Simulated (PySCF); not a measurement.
```xyz
13
charge 0, multiplicity 1
C     1.3619   -0.5147    0.2317
O     0.0792   -0.4932   -0.4065
C    -0.9631   -0.6552    0.5374
C    -2.3241   -0.1031    0.1367
C    -1.5587    0.4836    1.2664
H     1.6991   -1.4950    0.4892
H     1.3603    0.1182    1.1580
H     2.0155   -0.0755   -0.4664
H    -0.8846   -1.6288    1.0172
H    -2.4511    0.3707   -0.8094
H    -3.1587   -0.8223    0.3224
H    -1.9501    0.4327    2.2962
H    -1.0898    1.4111    1.0367
```

Geometry: a frame of a GFN2-xTB molecular-dynamics simulation, not a minimum.

Work out the structure from the coordinates.

Formula C4H8O. Its SMILES string is `COC1CC1`. Independent rings (smallest set): 1 of 3 members. Among its groups: ether. Coordination, clear cases only: 1 C tetrahedral; 1 O bent.

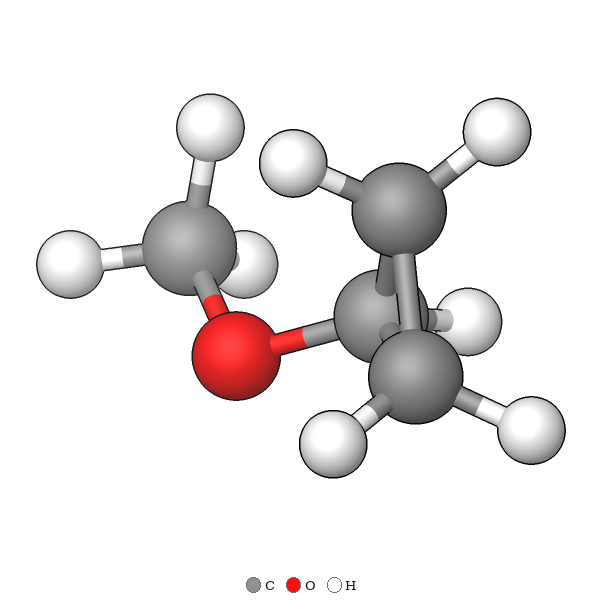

The TDDFT PBE0/def2-SVPD run behind this (13 atoms in its input) needed 14 s on one thread of Arm Neoverse V1, with a peak memory of 0.72 GiB. The host was shared with other jobs, which can slow a run.
